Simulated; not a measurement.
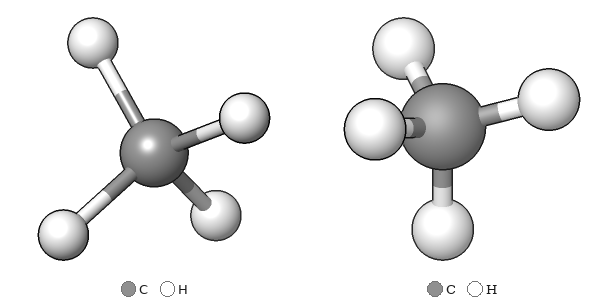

Both panels show the same species.

The computed structure is the end point of a PBE0-D4/def2-TZVP optimisation.

Describe the molecule.

Formula CH4. This geometry has Td symmetry. Coordination: 1 C tetrahedral.

More results for the same structure follow; atom numbers are the same in all pictures, views and colours differ.

**Vibrations**

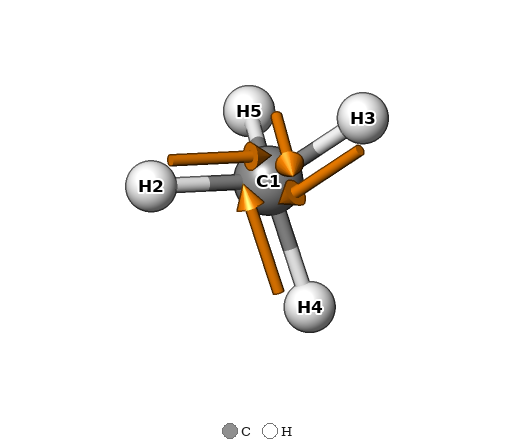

The arrows show one normal mode. Harmonic vibrations computed with RKS PBE0-D4/def2-TZVP at a stationary point of the same level.

Describe the motion.

Mostly in-phase stretching of 4 C–H bonds.

At what wavenumber does it lie?

3047 cm⁻¹; it is mode 6 of 9 counted from the lowest.

**Electronic properties**

Level of theory: RHF-CCSD(T), frozen core/def2-TZVPP.

Give the T1 diagnostic at this level.

0.007.

**Thermal motion**

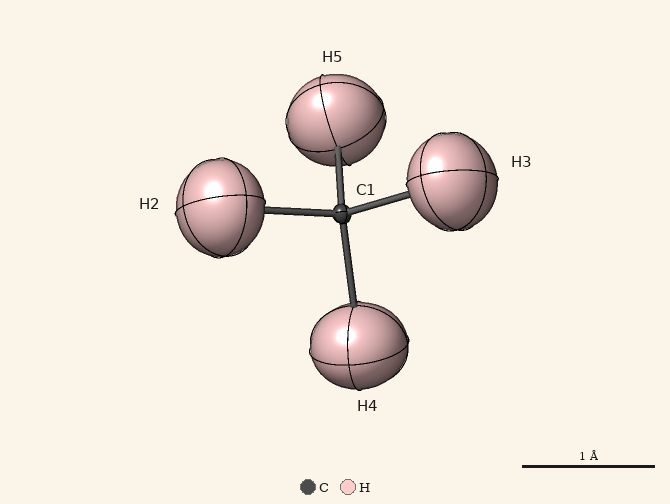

Displacement ellipsoids at the 50 % level, enlarged 3 times, from the internal vibrations of the free molecule (harmonic, no overall translation or rotation; no half-axis is drawn under 0.075 Å). Vibrations computed with RKS PBE0-D4/def2-TZVP. Temperature: 0 K (zero-point motion alone).

Give the displacement parameters, one line for each set of equivalent atoms.

```json
{"atom": "C1", "U_eq (Å²)": "0.00021", "rms amplitudes (Å)": "0.014, 0.014, 0.014"}
{"atom": "H2, H3, H4, H5", "U_eq (Å²)": "0.0061", "rms amplitudes (Å)": "0.071, 0.081, 0.081"}
```

Wall times with 5 atoms in the input: CCSD(T)/def2-TZVPP, 0.65 s; PBE0-D4/def2-TZVP relaxation, 0.7 s; PBE0-D4/def2-TZVP vibrational analysis, 2.6 s. They ran on 4 threads of AMD EPYC 7R13. Launch command: `dft run in.yaml --threads 4 --pin off --events-out ev --progress --plain --max-ram 66560MiB --backend cpu`. The times give a sense of scale, and aren't a controlled comparison. The hosts were shared with other jobs. The program was a development build.
